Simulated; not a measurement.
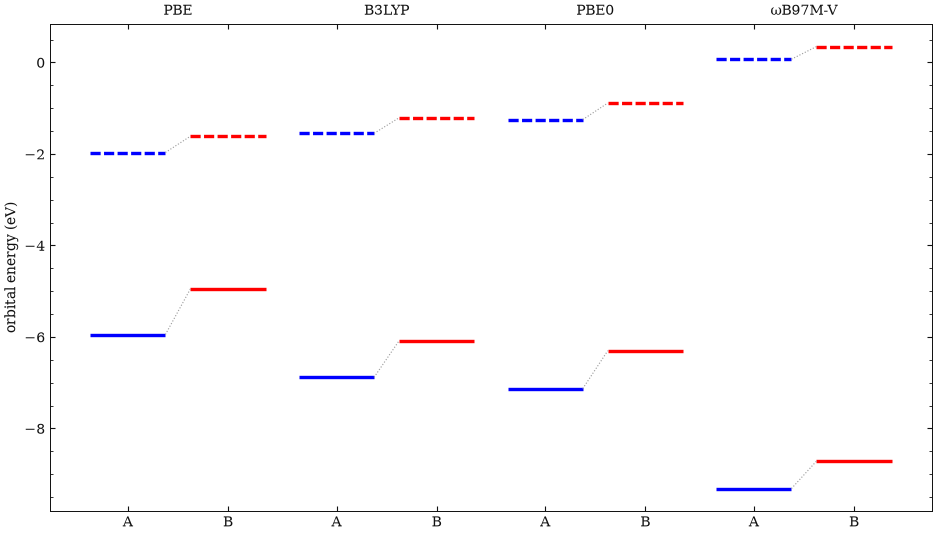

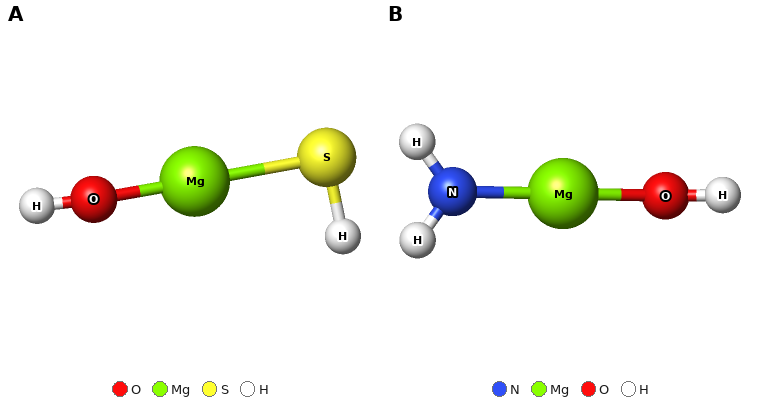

One change: A, MgH₂SO (SMILES [OH][Mg][SH]), becomes B, MgNH₃O (SMILES [NH2][Mg][OH]). SH on Mg is replaced by NH₂. HOMO (solid) and LUMO (dashed) computed in def2-TZVPP at PBE0-D4/def2-TZVP geometries, both minima by their frequencies, gas phase. Empty levels above zero depend strongly on the basis.

Question: What does the change do to HOMO and LUMO?

Answer: PBE: the HOMO rises by 1.00 eV, the LUMO rises by 0.36 eV, and the separation goes from 3.98 to 3.34 eV. B3LYP: the HOMO rises by 0.80 eV, the LUMO rises by 0.34 eV, and the separation goes from 5.33 to 4.87 eV. PBE0: the HOMO rises by 0.83 eV, the LUMO rises by 0.36 eV, and the separation goes from 5.88 to 5.41 eV. ωB97M-V: the HOMO rises by 0.60 eV, the LUMO rises by 0.28 eV, and the separation goes from 9.39 to 9.06 eV.

Question: Do the functionals agree on the effect?

Answer: They agree on the direction for both levels; the HOMO shift lies between 0.60 and 1.00 eV and the LUMO shift between 0.28 and 0.36 eV, while the separations themselves differ by up to 5.7 eV between functionals.
